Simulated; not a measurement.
## Magnetic starts on YbS in the rock-salt structure

Aim: find out whether YbS in the rock-salt structure keeps magnetic moments.

Main program and level: unnamed code; PBE with U = 5.4 eV on Yb f, ortho-atomic projectors; plane waves, U on orthogonalised atomic orbitals unless named otherwise, collinear spin, no spin–orbit coupling.

### 1. Set-up

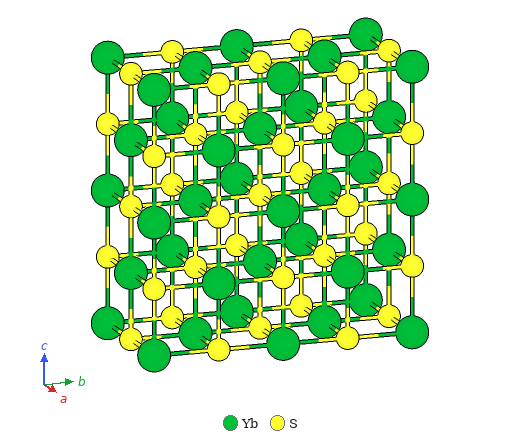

Start, viewed slightly off an axis; ytterbium green, sulfur yellow. 1×2×2 cells are drawn. This picture shows the conventional cell, with its axes. Some periodic images of atoms are drawn too.

This cell was built for the study (rocksalt prototype, lattice guessed from radii), not taken from an experiment; the compound need not form in this structure.

Open 4f shells have many stationary orbital fillings and no spin–orbit coupling acts here, so energy differences of a few meV can stem from the filling and not from the order.

The cell was relaxed beforehand under PBE with U = 6 eV on Yb f, ortho-atomic projectors, from parallel moments.

### 2. A first run with parallel moments

One run in the crystal's own cell, under PBE with U = 5.4 eV on Yb f, ortho-atomic projectors, shows which elements keep a moment. Transition or f elements with 0.3 μB or more enter the spin model; moments induced on other atoms do not.

Contents of input.yaml:

```yaml
crystal:
  lattice:
    - [0.0, 2.85396087, 2.85396087]
    - [2.85396087, 0.0, 2.85396087]
    - [2.85396087, 2.85396087, 0.0]
  atoms:
    - { symbol: Yb, position: [0.0, 0.0, 0.0], spin: 1.0 }
    - { symbol: S, position: [0.5, 0.5, 0.5] }
magnetization:
  spin_polarized: true
kpoints:
  mp_grid: { grid: [8, 8, 8] }
hamiltonian:
  xc: pbe
  hubbard:
    sites: [{ species: Yb, l: f, u_eff: 5.4 }]
    projectors: ortho-atomic
scf:
  occupations: { method: fermi_dirac, width: 0.05 }
output:
  eigenvalues: true
```

The run is started by

```
$ dft run input.yaml --threads 4 --pin off --max-ram 8192MiB --backend cpu --events-out ev --progress --plain --runs-dir out
```

Numbers of over 12 decimals in the logs are rounded to 6 here.

What it wrote:

```text
Engine: dft, aarch64-unknown-linux-gnu
Pseudopotentials: kind: paw
Pseudopotential: Yb, paw, valence charge 24, recommended cutoff 420 eV (normal), Yb.paw
Pseudopotential: S, paw, valence charge 6, recommended cutoff 420 eV (normal), S.paw
Functional definition: PBE
  parameter kappa = 0.804
  parameter beta = 0.066725
  exchange = pbe_x(kappa = kappa, mu = beta*pi^2/3)
  correlation = pbe_c(beta = beta)
Crystal: 2 atoms, lattice volume = 46.492 Å³
Basis set: ecut = 420 eV, 893 PW (Γ)
Bands: 22, of which v1, the nominal top of the filled ones, is band 15 counted from 1 (14 counted from 0)
Symmetry: 48 space group operations
Space group: Fm-3m (ITA 225), of the structure as read, at distance tolerance 3.6e-5 Å
Magnetic group: BNS 225.116 (UNI 1618), of the structure as read, at distance tolerance 3.6e-5 Å
k-points: 29 of 512
Non-local potential: Yb, projectors of the file, l = 0: 3, l = 1: 2, l = 2: 2, l = 3: 3
Non-local potential: S, projectors of the file, l = 0: 2, l = 1: 2, l = 2: 2
PAW form: soft (Blöchl's): semilocal exchange-correlation on the pseudo side does not see the compensation charge
PAW one-centre angular grid: Yb, 590 points (default); XC on 64 Gauss nodes
PAW one-centre angular grid: S, 110 points (default); XC on 64 Gauss nodes
Initial density: superposition of atomic densities (chi_scale 0.1, normalization cell)
Initial wavefunctions: pseudopotential atomic-orbital guess
Functional: x = pbe(κ = 0.804, μ = 0.219515), c = pbe(β = 0.066725)
SCF iter   1: F=—  HF=-14699.820112 eV  |F-HF|=—  |Δ(HF+E_count)|=         —  Δρ=4.80e-2 (↑4.80e-2 ↓1.64e-2)  dr2=2.09e0  dr2_m=1.89e-1  M=0.685 μB ∫|m|=0.692 μB  β_m=0.30  ethr=3.10e-3  ⟨swp⟩=5.4  Hψ=6280  notcnv=0  defer=1
preconditioner: auto → Kerker (q_TF=auto, 2.536 Å⁻¹)  [metal: Δε(μ)=0.027 eV  Ē_g=13.281 eV  σ=0.050 eV  W_gap=0.13  n_scr=14 (ndim 8)  ℏωp=28.8 eV  f_vac=0.000  D(μ)=1.52/eV (n_scr^D=14)]
spin=Collinear: Kerker preconditioning applied to the charge; magnetization (m = ρ↑ − ρ↓) channel mixes plain (no charge-response kernel on spin).
SCF iter   2: F=—  HF=-14699.700313 eV  |F-HF|=—  |Δ(HF+E_count)|=   1.20e-1  Δρ=3.00e-2 (↑3.00e-2 ↓1.28e-2)  dr2=8.89e-1  dr2_m=1.06e-1  M=0.675 μB ∫|m|=0.679 μB  β_m=0.46  ethr=3.10e-3  ⟨swp⟩=2.1  Hψ=2451  notcnv=0
SCF iter   3: F=—  HF=-14699.393835 eV  |F-HF|=—  |Δ(HF+E_count)|=   3.06e-1  Δρ=1.73e-2 (↑1.45e-2 ↓1.73e-2)  dr2=5.55e-1  dr2_m=9.78e-4  M=0.763 μB ∫|m|=0.773 μB  β_m=0.42  ethr=2.96e-3  ⟨swp⟩=2.8  Hψ=2429  notcnv=0
SCF iter   4: F=—  HF=-14699.355527 eV  |F-HF|=—  |Δ(HF+E_count)|=   3.83e-2  Δρ=7.96e-3 (↑3.95e-3 ↓7.96e-3)  dr2=7.30e-2  dr2_m=5.05e-3  M=0.752 μB ∫|m|=0.761 μB  β_m=0.71  ethr=1.85e-3  ⟨swp⟩=2.6  Hψ=2249  notcnv=0
[...]
iter 5 did not close the SCF: its close was put off for a magnetic moment that had not settled (scf_convergence_deferred on its scf_iter line)
SCF iter   5: F=-14700.973834 eV  HF=-14700.973834 eV  |F-HF|=1.84e-9  |Δ(HF+E_count)|=   3.11e-9  Δρ=1.29e-6 (↑8.68e-7 ↓1.29e-6)  dr2=1.16e-9  dr2_m=2.86e-10  M=-0.000 μB ∫|m|=0.000 μB  β_m=0.66  ethr=4.41e-11  ⟨swp⟩=1.3  Hψ=3622  notcnv=0
SCF iter   6: F=-14700.973834 eV  HF=-14700.973834 eV  |F-HF|=1.95e-10  |Δ(HF+E_count)|=   2.16e-9  Δρ=5.11e-7 (↑4.36e-7 ↓5.11e-7)  dr2=4.47e-10  dr2_m=2.34e-11  M=-0.000 μB ∫|m|=0.000 μB  ethr=3.85e-12  ⟨swp⟩=1.7  Hψ=3827  notcnv=0
SCF 1 converged in 6 iterations: F = -14700.973834 eV  dr2 = 4.47e-10
[...]
SCF converged after 25 iterations (19 of them in the search for the orbital order of the open f shells)
Stability not told: four more passes, on both sides of the state, did not bear out a value that the check read (what they give back stands 5.0e-1 off what the trial steps together say and has a step dependence of 3.1e-4, where 8.8e-2 is allowed for the two together; they point to 9.4e-1, and to 4.3e-1 with those two taken off, where more than the noise floor of 4.7e-5 is asked); the value that it reports is 7.0e-1: no lower mode is shown, and none is ruled out
Magnetization: -0.0000 μB (15.0000 up, 15.0000 down)
Absolute magnetization: 0.0000 μB (∫|ρ↑−ρ↓|, with the PAW one-centre terms)
Spin contamination: 0.0000 ħ² per cell (⟨S²⟩ above its minimum at these occupations)
Per-site moments (μB) at R_I (Å): [(2.813537122680894e-7, 1.177258858875), (7.840546921913711e-7, 1.177258858875)]
Free energy (F): -14700.973834 eV
Harris-Foulkes:  -14700.973834 eV  (|F-HF|=1.95e-10)
Internal energy: -14700.973827 eV  (E = F + TS)
E sigma→0 (E₀):  -14700.973830 eV
Entropy (-TS):   -0.000007 eV (-0.004 meV/atom)
Fermi energy:    11.062427 eV
--- Per-component energies (eV) ---
  E_band       = 36.288358
  E_kinetic    = 460.825057
  E_local      = -6403.390344  (includes V_loc(G=0)·N_el)
  E_nonlocal   = 590.920470
  E_hartree    = 2807.944063
  E_xc         = -260.767122
  E_vxc        = -291.320203  (∫ρ·V_xc dr)
  E_hubbard    = 0.184613  (on-site DFT+U / exact-exchange correction)
  E_vhub       = -37.245165  (the Hubbard potential's part of the band-sum identity)
  E_paw        = -7961.483612  (= ΣΔE_a)
  E_vpaw       = 100.611107  (= ΣTr[D̂ρ^β])
  E_aug_tail   = 0.000004  (compensation charges beyond the density's cutoff)
  E_ewald      = -3935.206957
  E_smearing   = -0.000007  (= −TS)
  E_closure    = -0.000000  (closes the sum)
  Σ components = -14700.973834   (vs F -14700.973834, Δ=0.00e0)
--- Band table (eV; the first three rows and the last of 58) ---
  k-point 0 ↑: bands = [... 11 lower, 10.0768, 10.6739, 10.6739, 10.6739, 12.8095, 13.6416, 13.6416, 13.6416, ... 3 higher]
  k-point 1 ↑: bands = [... 11 lower, 10.0773, 10.4025, 10.5053, 10.5053, 13.3550, 13.9532, 13.9532, 14.0167, ... 3 higher]
  k-point 2 ↑: bands = [... 11 lower, 10.0786, 10.1755, 10.2495, 10.2495, 13.6817, 14.7644, 14.7644, 15.5014, ... 3 higher]
  k-point 28 ↓: bands = [... 11 lower, 10.0328, 10.0563, 10.0644, 10.1368, 14.4306, 14.4306, 15.3458, 17.1912, ... 3 higher]
Occupation matrices written to <dir>
```

The job ended after 14 s (4 threads of Arm Neoverse V1, shared host; peak memory 0.36 GiB).

The column dr2 measures how far the density is from self-consistency, as an energy; F and HF (Harris–Foulkes) agree once it is small.

No atom keeps a moment above 0.05 μB.

The run ends non-magnetic; no element reaches 0.3 μB.

### 3. Parallel start

The parallel start is run again with a narrower occupation width, which is kinder to small moments.

Changes to input.yaml since step 2:

```diff
@@ -18,3 +18,3 @@
 scf:
-  occupations: { method: fermi_dirac, width: 0.05 }
+  occupations: { method: fermi_dirac, width: 0.04 }
 output:
```

What it wrote:

```text
[...]
Crystal: 2 atoms, lattice volume = 46.492 Å³
Basis set: ecut = 420 eV, 893 PW (Γ)
Bands: 22, of which v1, the nominal top of the filled ones, is band 15 counted from 1 (14 counted from 0)
[... 1 set-up line left out ...]
[...]
k-points: 29 of 512
[...]
SCF iter   1: F=—  HF=-14699.812144 eV  |F-HF|=—  |Δ(HF+E_count)|=         —  Δρ=4.80e-2 (↑4.80e-2 ↓1.65e-2)  dr2=2.09e0  dr2_m=1.88e-1  M=0.689 μB ∫|m|=0.694 μB  β_m=0.30  ethr=3.10e-3  ⟨swp⟩=5.4  Hψ=6301  notcnv=0
[...]
SCF iter   8: F=-14700.973833 eV  HF=-14700.973833 eV  |F-HF|=5.46e-12  |Δ(HF+E_count)|=  2.38e-10  Δρ=5.62e-8 (↑5.62e-8 ↓2.75e-8)  dr2=8.18e-13  dr2_m=7.00e-13  M=0.000 μB ∫|m|=0.000 μB  ethr=1.00e-12  ⟨swp⟩=1.1  Hψ=3032  notcnv=0
SCF 1 converged in 8 iterations: F = -14700.973833 eV  dr2 = 8.18e-13
[...]
SCF converged after 26 iterations (18 of them in the search for the orbital order of the open f shells)
[...]
Magnetization: 0.0000 μB (15.0000 up, 15.0000 down)
Absolute magnetization: 0.0000 μB (∫|ρ↑−ρ↓|, with the PAW one-centre terms)
[...]
Per-site moments (μB) at R_I (Å): [(-2.9563506712971184e-8, 1.177258858875), (-4.868074398510217e-7, 1.177258858875)]
Free energy (F): -14700.973833 eV
[...]
Internal energy: -14700.973832 eV  (E = F + TS)
E sigma→0 (E₀):  -14700.973833 eV
Entropy (-TS):   -0.000001 eV (-0.000 meV/atom)
Fermi energy:    11.055921 eV
[...]
--- Band table (eV; the first three rows and the last of 58) ---
  k-point 0 ↑: bands = [... 11 lower, 10.0768, 10.6740, 10.6740, 10.6740, 12.8095, 13.6416, 13.6416, 13.6416, ... 3 higher]
  k-point 1 ↑: bands = [... 11 lower, 10.0773, 10.4025, 10.5053, 10.5053, 13.3550, 13.9532, 13.9532, 14.0167, ... 3 higher]
  k-point 2 ↑: bands = [... 11 lower, 10.0786, 10.1755, 10.2496, 10.2496, 13.6817, 14.7644, 14.7644, 15.5014, ... 3 higher]
  k-point 28 ↓: bands = [... 11 lower, 10.0328, 10.0563, 10.0644, 10.1368, 14.4306, 14.4306, 15.3458, 17.1912, ... 3 higher]
Occupation matrices written to <dir>
```

Elapsed: 15 s, on 4 threads; peak memory 0.36 GiB; 53 s of CPU time.

No atom keeps a moment above 0.05 μB.

The run ends non-magnetic.

### 4. Compensated q=(0,1/2,1/2) +− start

Some crystals lose a parallel moment but keep an opposed one, so this pattern is tried.

input.yaml, the sections that differ from step 3:

```yaml
crystal:
  lattice:
    - [0.0, 2.85396087, 2.85396087]
    - [5.70792174, 0.0, 5.70792174]
    - [5.70792174, 2.85396087, 2.85396087]
  atoms:
    - { symbol: Yb, position: [0.0, 0.0, 0.0], spin: 1.0 }
    - { symbol: Yb, position: [0.0, 0.5, 0.0], spin: -1.0 }
    - { symbol: S, position: [0.5, 0.0, 0.5] }
    - { symbol: S, position: [0.5, 0.5, 0.5] }
output:
  eigenvalues: true
  write_density: true
  write_potential: true
  elf: true
  volumetric_format: npy
# magnetization, kpoints, hamiltonian, scf: as in step 3
```

What it wrote:

```text
[...]
Crystal: 4 atoms, lattice volume = 92.983 Å³
Basis set: ecut = 420 eV, 1827 PW (Γ)
Bands: 39, of which v1, the nominal top of the filled ones, is band 30 counted from 1 (29 counted from 0)
Symmetry: 16 space group operations
[...]
k-points: 75 of 512
[...]
k-point 1 ↑: bands = [... 26 lower, 10.3080, 10.4019, 10.5047, 10.5048, 12.0163, 13.3549, 13.9530, 13.9531, ... 5 higher]
  k-point 2 ↑: bands = [... 26 lower, 10.1749, 10.1919, 10.2490, 10.2490, 13.1956, 13.6816, 14.7643, 14.7643, ... 5 higher]
  k-point 74 ↓: bands = [... 26 lower, 10.0637, 10.0638, 10.1362, 10.1362, 14.4304, 14.4304, 14.4305, 14.4305, ... 5 higher]
Occupation matrices written to <dir>
[key lines of the parts left out:]
SCF converged after 42 iterations (34 of them in the search for the orbital order of the open f shells)
Magnetization: -0.0000 μB (30.0000 up, 30.0000 down)
Free energy (F): -29401.948013 eV
Fermi energy:    11.062136 eV
```

The job ended after 3.2 min (4 threads; peak memory 0.91 GiB).

No atom keeps a moment above 0.05 μB.

The run ends non-magnetic.

### 5. Compensated q=(0,0,1/2) +− start

Some crystals lose a parallel moment but keep an opposed one, so this pattern is tried.

This run holds the same structure in another cell (b 8.072 → 4.036 Å, c 6.991 → 8.072 Å, α 30.0 → 60.0°, β 54.7 → 60.0°).

input.yaml, the sections that differ from step 4:

```yaml
crystal:
  lattice:
    - [0.0, 2.85396087, 2.85396087]
    - [2.85396087, 0.0, 2.85396087]
    - [5.70792174, 5.70792174, 0.0]
  atoms:
    - { symbol: Yb, position: [0.0, 0.0, 0.0], spin: 1.0 }
    - { symbol: Yb, position: [0.0, 0.0, 0.5], spin: -1.0 }
    - { symbol: S, position: [0.5, 0.5, 0.25] }
    - { symbol: S, position: [0.5, 0.5, 0.75] }
kpoints:
  mp_grid: { grid: [8, 8, 4] }
output:
  eigenvalues: true
# magnetization, hamiltonian, scf: as in step 4
```

What it wrote:

```text
[...]
Crystal: 4 atoms, lattice volume = 92.983 Å³
Basis set: ecut = 420 eV, 1805 PW (Γ)
Bands: 39, of which v1, the nominal top of the filled ones, is band 30 counted from 1 (29 counted from 0)
Symmetry: 12 space group operations
[...]
k-points: 35 of 256
[...]
k-point 1 ↑: bands = [... 26 lower, 10.0964, 10.4024, 10.5052, 10.5052, 13.3550, 13.9532, 13.9532, 14.0167, ... 5 higher]
  k-point 2 ↑: bands = [... 26 lower, 10.2494, 10.2494, 10.2496, 10.2496, 13.6817, 13.6817, 14.7644, 14.7644, ... 5 higher]
  k-point 34 ↓: bands = [... 26 lower, 10.0740, 10.0742, 10.1244, 10.1244, 14.5868, 14.5868, 14.7189, 14.7189, ... 5 higher]
Occupation matrices written to <dir>
[key lines of the parts left out:]
SCF converged after 43 iterations (34 of them in the search for the orbital order of the open f shells)
Magnetization: -0.0000 μB (30.0000 up, 30.0000 down)
Free energy (F): -29401.947666 eV
Fermi energy:    11.055889 eV
```

The job ended after 1.8 min (4 threads; peak memory 0.6 GiB).

No atom keeps a moment above 0.05 μB.

The run ends non-magnetic.

### 6. Summary of results

```
start “parallel +”                   : non-magnetic
start “compensated q=(0,1/2,1/2) +−” : non-magnetic
start “compensated q=(0,0,1/2) +−”   : non-magnetic
```

In words: YbS in the rock-salt structure keeps no moment at this level from any start that finished. In an undistorted cell degenerate orbitals stay equally filled, which can quench a moment that a distorted cell would keep. Open 4f shells have many stationary orbital fillings and no spin–orbit coupling acts here, so energy differences of a few meV can stem from the filling and not from the order. The cell was built from a prototype and relaxed; a distortion that needs a larger cell, or another structure that the compound may prefer, is not captured.

[Logs and program files are shortened in this print: banners, set-up blocks, solver, clock and traceback lines can be left out without a mark of their own.]

[Logs are printed without paths, hosts, clocks, repeated set-up lines and the standing remarks that a program may print on its own settings, such as how far it seeks lower states.]

[Hosts, paths, dates, database ids (printed as entryN), source tags and the programs' standing remarks are cut or masked in the printed files.]

[Where a cell is said to come from a database of computed structures, the database is the Materials Project.]
